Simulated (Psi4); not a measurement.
# SnNH2F (SMILES [NH2][Sn][F]) at SCAN/def2-SVP (core potential, sweep point 1)

What is the vertical ionisation energy of SnNH2F at SCAN/def2-SVP (core potential, sweep point 1)? 

The results are computed with Psi4 1.11.

**1. The molecule**

The species is SnNH2F (5 atoms), meant as a singlet with charge 0. SMILES: `[NH2][Sn][F]`. The coordinates come from a PBE0-D4/def2-TZVP relaxation. This is one conformer, not always the lowest.

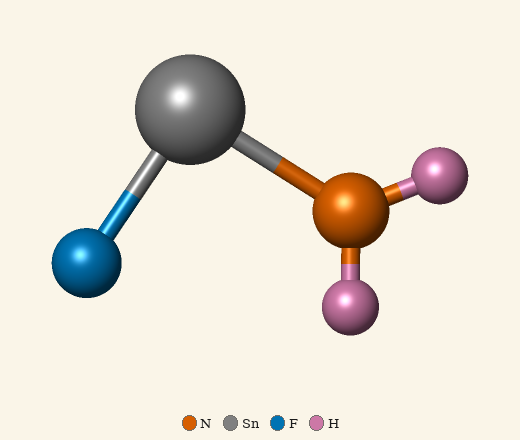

Viewed from a chosen angle; nitrogen orange, tin grey, fluorine blue, hydrogen pink.

**2. The energy at SCAN/def2-SVP (core potential, sweep point 1)**

calc.py

```python
import psi4

psi4.set_memory(1600000000)
psi4.set_num_threads(1)
psi4.core.set_output_file('fh2nsn.out', False)

m = psi4.geometry("""
0 1
N     -0.57239804     0.93635929    -0.74322928
Sn     0.64042818    -0.10147829     2.68945822
F      1.82717619    -3.35596462     1.42542042
H     -1.41124747     2.58760198    -1.18882671
H     -0.38966153    -0.20579117    -2.26124628
units bohr
symmetry c1
""")

psi4.set_options({
    'basis': 'def2-SVP',
    'reference': 'rks',
    'puream': True,
    'scf_type': 'pk',
    'dft_radial_points': 99,
    'dft_spherical_points': 590,
})

e_tot = psi4.energy('SCAN')
print(f'SCAN energy: {e_tot:.10f} Eh')
for k, v in sorted(psi4.core.scalar_variables().items()):
    print(f'{k:45s} {v:18.10f}')
```

Launch:

```console
$ python calc.py
```

fh2nsn.out:

```text
[...]
    !!!  WARNING: ECP capability is in beta. Please check occupations closely.  !!!
[...]
  Running in c1 symmetry.
[...]
  Nuclear repulsion =  125.308125082979871
[...]
  Multiplicity = 1
[...]
  Nalpha       = 20
  Nbeta        = 20
[...]
    Number of basis functions: 64
[...]
   @RKS iter   1:  -369.59334735173138   -1.26478e+00   1.55938e-02 DIIS/ADIIS
[...]
   @RKS iter  10:  -370.03228093861230   -2.71712e-09   1.49684e-07 DIIS
[...]
    Orbital Energies [Eh]
    ---------------------
    Doubly Occupied:
       1A    -24.412889     2A    -14.152961     3A     -5.047932
       4A     -3.385762     5A     -3.381121     6A     -3.376507
       7A     -1.041992     8A     -0.965518     9A     -0.961875
      10A     -0.957913    11A     -0.954724    12A     -0.940493
      13A     -0.781572    14A     -0.453384    15A     -0.446743
      16A     -0.339448    17A     -0.307932    18A     -0.300739
      19A     -0.244353    20A     -0.234574
[...]
  @RKS Final Energy:  -370.03228093861230
   => Energetics <=
    Nuclear Repulsion Energy =            125.3081250829798705
    One-Electron Energy =                -842.2771020490837373
    Two-Electron Energy =                 383.1926971325272007
    DFT Exchange-Correlation Energy =     -36.2560011050357147
    Empirical Dispersion Energy =           0.0000000000000000
    VV10 Nonlocal Energy =                  0.0000000000000000
    Total Energy =                       -370.0322809386123026
[...]
 Multipole Moments:
 ------------------------------------------------------------------------------------
     Multipole            Electronic (a.u.)      Nuclear  (a.u.)        Total (a.u.)
 ------------------------------------------------------------------------------------
 L = 1.  Multiply by 2.5417464519 to convert [e a0] to [Debye]
 Dipole X            :          1.0605569           -1.5252481           -0.4646911
 Dipole Y            :          8.9016493           -7.9012869            1.0003624
 Dipole Z            :         23.2545384          -23.3249492           -0.0704108
 Magnitude           :                                                    1.1052694
[...]
```

Standard output:

```text
SCAN energy: -370.0322809386 Eh
CURRENT ENERGY                                   -370.0322809386
CURRENT REFERENCE ENERGY                         -370.0322809386
DD SOLVATION ENERGY                                 0.0000000000
DFT FUNCTIONAL TOTAL ENERGY                      -370.0322809386
DFT TOTAL ENERGY                                 -370.0322809386
DFT VV10 ENERGY                                     0.0000000000
DFT XC ENERGY                                     -36.2560011050
GRID ELECTRONS ALPHA                               20.0000030832
GRID ELECTRONS BETA                                20.0000030832
GRID ELECTRONS TOTAL                               40.0000061664
NUCLEAR REPULSION ENERGY                          125.3081250830
ONE-ELECTRON ENERGY                              -842.2771020491
PCM POLARIZATION ENERGY                             0.0000000000
PE ENERGY                                           0.0000000000
SCF ITERATION ENERGY                             -370.0322809386
SCF ITERATIONS                                     10.0000000000
SCF TOTAL ENERGY                                 -370.0322809386
TWO-ELECTRON ENERGY                               383.1926971325
XC GRID RADIAL POINTS                              99.0000000000
XC GRID SPHERICAL POINTS                          590.0000000000
XC GRID TOTAL POINTS                           278204.0000000000
```

Run time: 17 s. Hardware: 1 thread of AMD EPYC 7R43 (Zen 3), shared host; peak memory 0.79 GiB.

**3. The doublet cation**

job.py

```python
import psi4

psi4.set_memory(1600000000)
psi4.set_num_threads(1)
psi4.core.set_output_file('fh2nsn.out', False)

molecule = psi4.geometry("""
1 2
N     -0.57239804     0.93635929    -0.74322928
Sn     0.64042818    -0.10147829     2.68945822
F      1.82717619    -3.35596462     1.42542042
H     -1.41124747     2.58760198    -1.18882671
H     -0.38966153    -0.20579117    -2.26124628
units bohr
symmetry c1
""")

psi4.set_options({
    'basis': 'def2-SVP',
    'reference': 'uks',
    'puream': True,
    'scf_type': 'pk',
    'dft_radial_points': 99,
    'dft_spherical_points': 590,
    'maxiter': 150,
})

result, w = psi4.energy("scan", return_wfn=True)
print(f'scan energy: {result:.10f} Eh')
for k, v in sorted(psi4.core.scalar_variables().items()):
    print(f'{k:45s} {v:18.10f}')
```

Launch:

```console
$ python job.py
```

fh2nsn.out:

```text
[...]
    !!!  WARNING: ECP capability is in beta. Please check occupations closely.  !!!
[...]
  Running in c1 symmetry.
[...]
  Nuclear repulsion =  125.308125082979871
[...]
  Multiplicity = 2
[...]
  Nalpha       = 20
  Nbeta        = 19
[...]
    Number of basis functions: 64
[...]
   @UKS iter   1:  -369.28959243250279   -9.61023e-01   1.40256e-02 DIIS/ADIIS
[...]
   @UKS iter  15:  -369.68061663719891    5.47232e-10   4.70470e-07 DIIS
[...]
   @S^2 Observed:                7.570436352E-01
[...]
    Orbital Energies [Eh]
    ---------------------
    Alpha Occupied:
       1A    -24.646723     2A    -14.518776     3A     -5.293582
       4A     -3.631595     5A     -3.627008     6A     -3.621930
       7A     -1.275032     8A     -1.221125     9A     -1.208689
      10A     -1.203564    11A     -1.201100    12A     -1.183381
      13A     -1.126756    14A     -0.771112    15A     -0.737469
      16A     -0.626785    17A     -0.589789    18A     -0.534760
      19A     -0.525659    20A     -0.479763
    Alpha Virtual:
      21A     -0.313590    22A     -0.228813    23A     -0.196292
      24A     -0.116250    25A     -0.092706    26A     -0.017968
[...]
  @UKS Final Energy:  -369.68061663719891
   => Energetics <=
    Nuclear Repulsion Energy =            125.3081250829798705
    One-Electron Energy =                -831.8456808445241677
    Two-Electron Energy =                 372.8334992428323176
    DFT Exchange-Correlation Energy =     -35.9765601184868515
    Empirical Dispersion Energy =           0.0000000000000000
    VV10 Nonlocal Energy =                  0.0000000000000000
    Total Energy =                       -369.6806166371989093
[...]
 Multipole Moments:
 ------------------------------------------------------------------------------------
     Multipole            Electronic (a.u.)      Nuclear  (a.u.)        Total (a.u.)
 ------------------------------------------------------------------------------------
 L = 1.  Multiply by 2.5417464519 to convert [e a0] to [Debye]
 Dipole X            :          0.4251873           -1.5252481           -1.1000607
 Dipole Y            :          9.5868715           -7.9012869            1.6855846
 Dipole Z            :         21.7485632          -23.3249492           -1.5763860
 Magnitude           :                                                    2.5566232
[...]
```

On the terminal:

```text
scan energy: -369.6806166372 Eh
CURRENT ENERGY                                   -369.6806166372
CURRENT REFERENCE ENERGY                         -369.6806166372
DD SOLVATION ENERGY                                 0.0000000000
DFT FUNCTIONAL TOTAL ENERGY                      -369.6806166372
DFT TOTAL ENERGY                                 -369.6806166372
DFT VV10 ENERGY                                     0.0000000000
DFT XC ENERGY                                     -35.9765601185
GRID ELECTRONS ALPHA                               20.0000031838
GRID ELECTRONS BETA                                19.0000028806
GRID ELECTRONS TOTAL                               39.0000060644
NUCLEAR REPULSION ENERGY                          125.3081250830
ONE-ELECTRON ENERGY                              -831.8456808445
PCM POLARIZATION ENERGY                             0.0000000000
PE ENERGY                                           0.0000000000
SCF ITERATION ENERGY                             -369.6806166372
SCF ITERATIONS                                     15.0000000000
SCF TOTAL ENERGY                                 -369.6806166372
TWO-ELECTRON ENERGY                               372.8334992428
XC GRID RADIAL POINTS                              99.0000000000
XC GRID SPHERICAL POINTS                          590.0000000000
XC GRID TOTAL POINTS                           278204.0000000000
```

It took 36 s on 1 thread of AMD EPYC 7R43 (Zen 3), shared host; peak memory 0.79 GiB.

**4. Outcome**

Level: SCAN/def2-SVP (core potential, sweep point 1).

```
                                          quantity          value
                      singlet SnNH2F: total energy  -370.03228 Eh
                     singlet SnNH2F: dipole moment         2.81 D
                       singlet SnNH2F: HOMO energy       -6.38 eV
                       singlet SnNH2F: LUMO energy       -2.30 eV
                     singlet SnNH2F: HOMO–LUMO gap        4.08 eV
                      doublet cation: total energy  -369.68062 Eh
doublet cation: HOMO energy (highest over α and β)      -12.94 eV
 doublet cation: LUMO energy (lowest over α and β)      -12.74 eV
                              doublet cation: ⟨S²⟩          0.757
vertical ionisation energy (to the doublet cation)       9.569 eV
```

**Reading.** The vertical ionisation energy comes to 9.57 eV (221 kcal/mol). −ε(HOMO) before ionisation, 6.38 eV, is 3.19 eV below this ionisation energy.
